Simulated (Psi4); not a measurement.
## Frequency calculation, with input and output: CH3AlCl (part 3 of 3)

Continued. System: CH3AlCl, multiplicity 2, SMILES [CH3][Al][Cl]. Method: HF/aug-cc-pVDZ, UHF (Psi4 1.11). The geometry comes from this level: PBE0-D4/def2-TZVP.

Geometry of the input (Å):
```
C  -0.4414  0.4490  -0.2872
Al 0.1231  -1.3529  0.2545
Cl 2.0286  -1.5463  1.1688
H  0.3353  1.1773  -0.0414
H  -1.3682  0.7278  0.2221
H  -0.6352  0.4810  -1.3631
```

The program's output, continued
```
    1    -0.01095491363762    -0.00088882518674     0.00927684033902    -0.00288789011763    -0.18496790433979
    2     0.03068741321466    -0.00229383379824     0.00273648503940    -0.00113724104023    -0.13476062006520
    3    -0.01498574705010    -0.00110216273861     0.00423355549138     0.00108051162779    -0.04178919186119
    4     0.07713645884006    -0.12948914416037     0.00468710520464    -0.06200162645168     0.00249032389395
    5    -0.03848958755965     0.01365944287119    -0.00982300262135     0.00825917204957     0.00539988007765
    6     0.04595391346788    -0.06339338755138     0.00409592291401    -0.02750735146618     0.00037517714617
    7    -0.06339338755138     0.13173438805377    -0.01540977643155     0.06495273295001    -0.00017396058506
    8     0.00409592291401    -0.01540977643155     0.00710731831143    -0.00873267379918    -0.00067819026320
    9    -0.02750735146618     0.06495273295001    -0.00873267379918     0.02842381955010     0.00029823614210
   10     0.00037517714617    -0.00017396058506    -0.00067819026320     0.00029823614210     0.20593829419935
   11    -0.00304991971389     0.00148663310075     0.00327879334250     0.00008777127840     0.15381216063530
   12     0.00051983106074    -0.00003693028730    -0.00091607852207    -0.00046863055331     0.04898385062956
   13     0.00092802184926    -0.00039811538599     0.00086268399338    -0.00021556953788    -0.01925688134211
   14    -0.00434700108032     0.00119588900824    -0.00157352897086     0.00080851221775    -0.02080791632408
   15     0.00001236435722    -0.00046936755263     0.00103313366012    -0.00103046921400    -0.00735188157742
   16    -0.00409135703499    -0.00078434275816     0.00126133736825    -0.00014588306344    -0.00402987180286
   17     0.01110317221331     0.00136164524104    -0.00172606512253     0.00071445914567    -0.00296531391007
   18    -0.00399301052713     0.00004911523917     0.00028614037272    -0.00049787999155    -0.00051619050156

                11                  12                  13                  14                  15

    1    -0.15659978290027    -0.03838842019187    -0.25437188431838     0.07901362223699     0.10533071213153
    2    -0.17699181313420    -0.04243082438516     0.05829860686277    -0.06064905760181    -0.03576968820775
    3    -0.05252252124394    -0.06039664429380     0.11658514708290    -0.05265553276339    -0.09950675851221
    4    -0.01158687085910     0.00301539075862    -0.00480344976341     0.01021335931854    -0.00424157022807
    5    -0.01501724643606     0.00481255742665     0.00084648710329    -0.00350885811989     0.00084870850511
    6    -0.00304991971389     0.00051983106074     0.00092802184926    -0.00434700108032     0.00001236435722
    7     0.00148663310075    -0.00003693028730    -0.00039811538599     0.00119588900824    -0.00046936755263
    8     0.00327879334250    -0.00091607852207     0.00086268399338    -0.00157352897086     0.00103313366012
    9     0.00008777127840    -0.00046863055331    -0.00021556953788     0.00080851221775    -0.00103046921400
   10     0.15381216063530     0.04898385062956    -0.01925688134211    -0.02080791632408    -0.00735188157742
   11     0.18062963080820     0.05051782860537     0.00904255382903     0.00704167511730     0.00355603018981
   12     0.05051782860537     0.06302335480829     0.01095597518419     0.01286331608727     0.00328283904030
   13     0.00904255382903     0.01095597518419     0.27299300367750    -0.06708094357884    -0.12455932213652
   14     0.00704167511730     0.01286331608727    -0.06708094357884     0.05866904688066     0.04149437331864
   15     0.00355603018981     0.00328283904030    -0.12455932213652     0.04149437331864     0.11338061695633
   16     0.00384530626448    -0.02452986610004     0.00583732715713    -0.00253401105080     0.03129142943796
   17     0.00105896134281    -0.02484679919729    -0.00196938926553     0.00002072305773    -0.01116255736748
   18     0.00141081098289    -0.00596075002737    -0.00369425242637     0.00183633219335    -0.01613859264211

                16                  17                  18

    1    -0.05406817400903    -0.00093670425346    -0.04971351951043
    2    -0.00389110948547    -0.03553094031377     0.00506446353008
    3    -0.05727893128800     0.03287732308580    -0.32490606827330
    4    -0.00318415198770     0.00331605582979    -0.00087976109500
    5     0.00012477098505    -0.00111259588858     0.00008785145341
    6    -0.00409135703499     0.01110317221331    -0.00399301052713
    7    -0.00078434275816     0.00136164524104     0.00004911523917
    8     0.00126133736825    -0.00172606512253     0.00028614037272
    9    -0.00014588306344     0.00071445914567    -0.00049787999155
   10    -0.00402987180286    -0.00296531391007    -0.00051619050156
   11     0.00384530626448     0.00105896134281     0.00141081098289
   12    -0.02452986610004    -0.02484679919729    -0.00596075002737
   13     0.00583732715713    -0.00196938926553    -0.00369425242637
   14    -0.00253401105080     0.00002072305773     0.00183633219335
   15     0.03129142943796    -0.01116255736748    -0.01613859264211
   16     0.05622921348860     0.00119370618087     0.05475460840083
   17     0.00119370618087     0.03728991744051    -0.00868559796752
   18     0.05475460840083    -0.00868559796752     0.35149630195419

	total time  =        110 seconds =       1.83 minutes

  ==> Harmonic Vibrational Analysis <==

  non-mass-weighted Hessian:       Symmetric? True   Hermitian? True   Lin Dep Dim?  0 (0)
  projection of translations (True) and rotations (True) removed 6 degrees of freedom (6)
  total projector:                 Symmetric? True   Hermitian? True   Lin Dep Dim?  6 (6)
  mass-weighted Hessian:           Symmetric? True   Hermitian? True   Lin Dep Dim?  0 (0)
  pre-proj  low-frequency mode:    0.0000i [cm^-1]
  pre-proj  low-frequency mode:    0.0000i [cm^-1]
  pre-proj  low-frequency mode:    0.0000i [cm^-1]
  pre-proj  low-frequency mode:    0.0127  [cm^-1]
  pre-proj  low-frequency mode:    0.0147  [cm^-1]
  pre-proj  low-frequency mode:    0.0252  [cm^-1]
  pre-proj  low-frequency mode:   57.5200  [cm^-1]
  pre-proj  all modes:['83.0814i' '56.5019i' '51.3938i' '0.0127' '0.0147' '0.0252' '57.5200'
 '168.2281' '498.6739' '646.3231' '661.2234' '729.5451' '1296.6219'
 '1527.4564' '1530.3844' '3137.6836' '3218.2988' '3233.9140']
  projected mass-weighted Hessian: Symmetric? True   Hermitian? True   Lin Dep Dim?  6 (6)
  post-proj low-frequency mode:    0.0000i [cm^-1] (TR)
  post-proj low-frequency mode:    0.0000i [cm^-1] (TR)
  post-proj low-frequency mode:    0.0000  [cm^-1] (TR)
  post-proj low-frequency mode:    0.0000  [cm^-1] (TR)
  post-proj low-frequency mode:    0.0000  [cm^-1] (TR)
  post-proj low-frequency mode:    0.0000  [cm^-1] (TR)
  post-proj low-frequency mode:   38.8832  [cm^-1] (V)
  post-proj  all modes:['0.0000i' '0.0000i' '0.0000' '0.0000' '0.0000' '0.0000' '38.8832'
 '168.1751' '498.6739' '646.3205' '661.2203' '729.5448' '1296.6218'
 '1527.4562' '1530.3842' '3137.6836' '3218.2988' '3233.9139']

  Vibration                       7                   8                   9
  Freq [cm^-1]                 38.8832             168.1751            498.6739
  Irrep                           A                   A                   A
  Reduced mass [u]              1.0969              4.0491              9.2116
  Force const [mDyne/A]         0.0010              0.0675              1.3496
  Turning point v=0 [a0]        1.6802              0.4205              0.1619
  RMS dev v=0 [a0 u^1/2]        1.2443              0.5983              0.3474
  Char temp [K]                55.9442             241.9666            717.4807
  ----------------------------------------------------------------------------------
      1   C                0.01 -0.00 -0.01    0.28 -0.02  0.13   -0.16  0.26 -0.11
      2   AL              -0.02  0.01  0.04   -0.10 -0.18 -0.02   -0.32 -0.11 -0.13
      3   CL               0.01 -0.00 -0.02   -0.06  0.14 -0.05    0.30 -0.03  0.14
      4   H               -0.21  0.07  0.46    0.52 -0.33  0.29    0.14 -0.11  0.08
      5   H               -0.31 -0.17 -0.49    0.35  0.22  0.13   -0.05  0.55 -0.09
      6   H                0.59  0.08 -0.12    0.36  0.22  0.13   -0.03  0.54 -0.12

  Vibration                       10                  11                  12
  Freq [cm^-1]                 646.3205            661.2203            729.5448
  Irrep                           A                   A                   A
  Reduced mass [u]              1.1827              5.9624              1.3107
  Force const [mDyne/A]         0.2911              1.5359              0.4110
  Turning point v=0 [a0]        0.3969              0.1748              0.3548
  RMS dev v=0 [a0 u^1/2]        0.3052              0.3017              0.2873
  Char temp [K]                929.9113            951.3488           1049.6525
  ----------------------------------------------------------------------------------
      1   C                0.05 -0.02 -0.11   -0.14  0.40 -0.13    0.11  0.07  0.04
      2   AL              -0.01  0.00  0.03    0.17 -0.24  0.12   -0.04 -0.04 -0.01
      3   CL               0.00 -0.00 -0.00   -0.08  0.01 -0.04    0.01  0.01  0.00
      4   H               -0.12  0.04  0.26   -0.11  0.38 -0.11   -0.36  0.65 -0.27
      5   H                0.11 -0.57  0.35   -0.11  0.48 -0.12   -0.08 -0.41 -0.03
      6   H               -0.26  0.61 -0.01   -0.11  0.49 -0.13   -0.12 -0.40  0.06

  Vibration                       13                  14                  15
  Freq [cm^-1]                1296.6218           1527.4562           1530.3842
  Irrep                           A                   A                   A
  Reduced mass [u]              1.2204              1.0587              1.0525
  Force const [mDyne/A]         1.2089              1.4554              1.4523
  Turning point v=0 [a0]        0.2758              0.2729              0.2734
  RMS dev v=0 [a0 u^1/2]        0.2155              0.1985              0.1983
  Char temp [K]               1865.5501           2197.6694           2201.8822
  ----------------------------------------------------------------------------------
      1   C                0.04 -0.13  0.04    0.03 -0.01 -0.06   -0.05 -0.03 -0.02
      2   AL              -0.00  0.00 -0.00    0.00 -0.00 -0.00   -0.00 -0.00 -0.00
      3   CL               0.00 -0.00  0.00    0.00 -0.00 -0.00    0.00  0.00 -0.00
      4   H               -0.34  0.39 -0.22   -0.31  0.11  0.67   -0.23  0.22 -0.15
      5   H                0.03  0.50 -0.28    0.23  0.39  0.12    0.32  0.10  0.57
      6   H               -0.14  0.56  0.07   -0.28 -0.37 -0.00    0.65 -0.00 -0.14

  Vibration                       16                  17                  18
  Freq [cm^-1]                3137.6836           3218.2988           3233.9139
  Irrep                           A                   A                   A
  Reduced mass [u]              1.0321              1.0989              1.1024
  Force const [mDyne/A]         5.9869              6.7057              6.7925
  Turning point v=0 [a0]        0.1928              0.1845              0.1838
  RMS dev v=0 [a0 u^1/2]        0.1385              0.1368              0.1364
  Char temp [K]               4514.4282           4630.4154           4652.8821
  ----------------------------------------------------------------------------------
      1   C               -0.02  0.04 -0.01    0.04 -0.01 -0.08   -0.08 -0.04 -0.03
      2   AL               0.00 -0.00  0.00    0.00 -0.00 -0.00   -0.00 -0.00 -0.00
      3   CL              -0.00 -0.00 -0.00    0.00 -0.00 -0.00    0.00  0.00  0.00
      4   H               -0.40 -0.35 -0.13    0.01  0.00 -0.02    0.59  0.56  0.18
      5   H                0.50 -0.14 -0.28   -0.60  0.18  0.31    0.32 -0.11 -0.19
      6   H                0.10 -0.00  0.58    0.14 -0.03  0.69    0.05 -0.02  0.38

  ==> Thermochemistry Components <==

  Entropy, S
    Electronic S                             1.377 [cal/(mol K)]        5.763 [J/(mol K)]       0.00219507 [mEh/K] (multiplicity = 2)
    Translational S                         41.506 [cal/(mol K)]      173.663 [J/(mol K)]       0.06614469 [mEh/K] (mol. weight = 76.9739 [u], P = 101325.00 [Pa])
    Rotational S                            26.221 [cal/(mol K)]      109.710 [J/(mol K)]       0.04178649 [mEh/K] (symmetry no. = 1)
    Vibrational S                           14.568 [cal/(mol K)]       60.954 [J/(mol K)]       0.02321629 [mEh/K]
  Total S                                   83.674 [cal/(mol K)]      350.091 [J/(mol K)]       0.13334254 [mEh/K]
  Correction S                               0.000 [cal/(mol K)]        0.000 [J/(mol K)]       0.00000000 [mEh/K]

  Constant volume heat capacity, Cv
    Electronic Cv                            0.000 [cal/(mol K)]        0.000 [J/(mol K)]       0.00000000 [mEh/K]
    Translational Cv                         2.981 [cal/(mol K)]       12.472 [J/(mol K)]       0.00475022 [mEh/K]
    Rotational Cv                            2.981 [cal/(mol K)]       12.472 [J/(mol K)]       0.00475022 [mEh/K]
    Vibrational Cv                          11.706 [cal/(mol K)]       48.978 [J/(mol K)]       0.01865479 [mEh/K]
  Total Cv                                  17.668 [cal/(mol K)]       73.922 [J/(mol K)]       0.02815523 [mEh/K]
  Correction Cv                              0.000 [cal/(mol K)]        0.000 [J/(mol K)]       0.00000000 [mEh/K]

  Constant pressure heat capacity, Cp
    Electronic Cp                            0.000 [cal/(mol K)]        0.000 [J/(mol K)]       0.00000000 [mEh/K]
    Translational Cp                         4.968 [cal/(mol K)]       20.786 [J/(mol K)]       0.00791703 [mEh/K]
    Rotational Cp                            2.981 [cal/(mol K)]       12.472 [J/(mol K)]       0.00475022 [mEh/K]
    Vibrational Cp                          11.706 [cal/(mol K)]       48.978 [J/(mol K)]       0.01865479 [mEh/K]
  Total Cp                                  19.655 [cal/(mol K)]       82.236 [J/(mol K)]       0.03132204 [mEh/K]
  Correction Cp                              0.000 [cal/(mol K)]        0.000 [J/(mol K)]       0.00000000 [mEh/K]

  ==> Thermochemistry Energy Analysis <==

  Raw electronic energy, E_e
  Total E_e, Electronic energy at well bottom                                          -741.09196863 [Eh]

  Zero-point vibrational energy, ZPVE = Sum_i omega_i / 2,  E_0 = E_e + ZPVE
    Vibrational ZPVE                        23.856 [kcal/mol]       99.811 [kJ/mol]       0.03801618 [Eh]        8343.588 [cm^-1]
  Correction ZPVE to E_e                    23.856 [kcal/mol]       99.811 [kJ/mol]       0.03801618 [Eh]        8343.588 [cm^-1]
  Total E_0, Enthalpy at 0 [K]                                                         -741.05395245 [Eh]
  *** Absolute enthalpy, not an enthalpy of formation ***

  Thermal (internal) energy, E (includes ZPVE and finite-temperature corrections)
    Electronic contrib to E beyond E_e       0.000 [kcal/mol]        0.000 [kJ/mol]       0.00000000 [Eh]
    Translational contrib to E               1.490 [kcal/mol]        6.236 [kJ/mol]       0.00237511 [Eh]
    Rotational contrib to E                  1.490 [kcal/mol]        6.236 [kJ/mol]       0.00237511 [Eh]
    Vibrational contrib to E                27.179 [kcal/mol]      113.716 [kJ/mol]       0.04331212 [Eh]
  Correction E                              30.160 [kcal/mol]      126.188 [kJ/mol]       0.04806234 [Eh]
  Total E, Thermal (internal) energy at  500.00 [K]                                    -741.04390630 [Eh]

  Enthalpy, H_trans = E_trans + k_B * T = E_trans + P * V
    Electronic contrib to H beyond E_e       0.000 [kcal/mol]        0.000 [kJ/mol]       0.00000000 [Eh]
    Translational contrib to H               2.484 [kcal/mol]       10.393 [kJ/mol]       0.00395851 [Eh]
    Rotational contrib to H                  1.490 [kcal/mol]        6.236 [kJ/mol]       0.00237511 [Eh]
    Vibrational contrib to H                27.179 [kcal/mol]      113.716 [kJ/mol]       0.04331212 [Eh]
  Correction H                              31.153 [kcal/mol]      130.345 [kJ/mol]       0.04964574 [Eh]
  Total H, Enthalpy at  500.00 [K]                                                     -741.04232289 [Eh]
  *** Absolute enthalpy, not an enthalpy of formation ***

  Gibbs free energy, G = H - T * S
    Electronic contrib to G beyond E_e      -0.689 [kcal/mol]       -2.882 [kJ/mol]      -0.00109753 [Eh]
    Translational contrib to G             -18.269 [kcal/mol]      -76.438 [kJ/mol]      -0.02911383 [Eh]
    Rotational contrib to G                -11.620 [kcal/mol]      -48.619 [kJ/mol]      -0.01851814 [Eh]
    Vibrational contrib to G                19.895 [kcal/mol]       83.239 [kJ/mol]       0.03170397 [Eh]
  Correction G                             -10.684 [kcal/mol]      -44.701 [kJ/mol]      -0.01702553 [Eh]
  Total G, Gibbs energy at  500.00 [K]                                                 -741.10899416 [Eh]
  *** Absolute Gibbs energy, not a free energy of formation ***
```

Standard output
```
Warning: used thermodynamics relations inappropriate for low-frequency modes: ['38.8832' '168.1751' '498.6739']
E = -741.091968632
wavenumbers / cm^-1: [  38.9  168.2  498.7  646.3  661.2  729.5 1296.6 1527.5 1530.4 3137.7
 3218.3 3233.9]
ZPVE: 0.03801618 Eh
ENTHALPY: -741.04232289 Eh
GIBBS FREE ENERGY: -741.10899416 Eh
CURRENT ENERGY                                   -741.0919686319
CURRENT REFERENCE ENERGY                         -741.0919686319
DD SOLVATION ENERGY                                 0.0000000000
ENTHALPY                                         -741.0423228909
ENTHALPY CORRECTION                                 0.0496457411
GIBBS FREE ENERGY                                -741.1089941590
GIBBS FREE ENERGY CORRECTION                       -0.0170255271
HF KINETIC ENERGY                                 741.0875320002
HF POTENTIAL ENERGY                             -1482.1795006321
HF TOTAL ENERGY                                  -741.0919686319
HF VIRIAL RATIO                                     2.0000059867
NUCLEAR REPULSION ENERGY                          116.1503370439
ONE-ELECTRON ENERGY                             -1256.6303712980
PCM POLARIZATION ENERGY                             0.0000000000
PE ENERGY                                           0.0000000000
SCF ITERATION ENERGY                             -741.0919686319
SCF ITERATIONS                                     13.0000000000
SCF TOTAL ENERGY                                 -741.0919686319
THERMAL ENERGY                                   -741.0439062961
THERMAL ENERGY CORRECTION                           0.0480623358
TWO-ELECTRON ENERGY                               399.3880656221
ZERO K ENTHALPY                                  -741.0539524472
ZPVE                                                0.0380161847
```

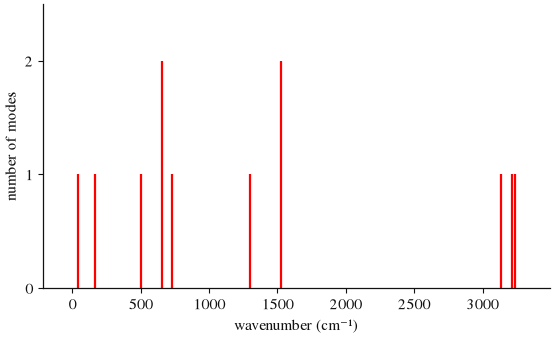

Fig. 1: Harmonic vibrational wavenumbers from the force constants; neighbouring modes closer than 15 cm⁻¹ are counted in one stick. 12 modes from 39 to 3234 cm⁻¹, none imaginary.

Key numbers

| quantity | value |
| --- | --- |
| outcome | converged |
| total energy | −741.091969 hartree |
| basis functions | 104 |
| ⟨S²⟩ | 0.756 |
| zero-point energy | 0.038016 hartree |
| dipole moment | 2.18 D |
| wavenumbers, lowest and highest | 39 and 3234 cm⁻¹ |
| wall time | 1.9 min |
| peak memory | 0.47 GiB |

Notes

Also noted for this run: frequencies away from a stationary point.

Hardware: one thread of Intel Xeon Platinum 8488C (Sapphire Rapids). The host was shared with other jobs.
